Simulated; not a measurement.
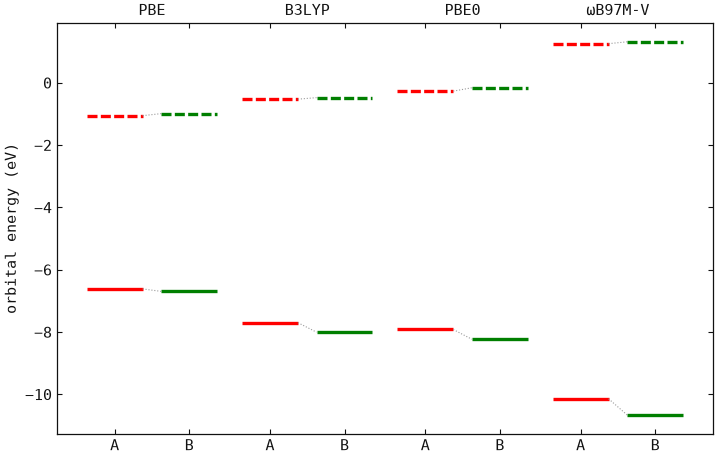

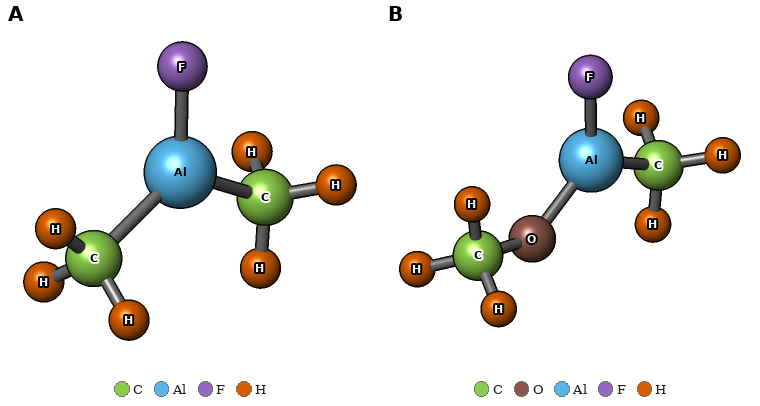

One change: A, C₂H₆AlF (SMILES [CH3][Al]([CH3])[F]), becomes B, C₂H₆AlFO (SMILES C[O][Al]([CH3])[F]). CH₃ on Al is replaced by CH₃O (bound through O). HOMO (solid) and LUMO (dashed) computed in def2-TZVPP at PBE0-D4/def2-TZVP geometries, both minima by their frequencies, gas phase. Empty levels above zero depend strongly on the basis.

Q: What does the change do to HOMO and LUMO?

A: PBE: the HOMO falls by 0.08 eV, the LUMO rises by 0.07 eV, and the separation goes from 5.56 to 5.71 eV. B3LYP: the HOMO falls by 0.31 eV, the LUMO rises by 0.05 eV, and the separation goes from 7.17 to 7.53 eV. PBE0: the HOMO falls by 0.31 eV, the LUMO rises by 0.11 eV, and the separation goes from 7.65 to 8.07 eV. ωB97M-V: the HOMO falls by 0.52 eV, the LUMO rises by 0.06 eV, and the separation goes from 11.40 to 11.98 eV.

Q: Do the functionals agree on the effect?

A: They agree on the direction for both levels; the HOMO shift lies between −0.52 and −0.08 eV and the LUMO shift between 0.05 and 0.11 eV, while the separations themselves differ by up to 6.3 eV between functionals.

Note: one conformer of each flexible molecule.
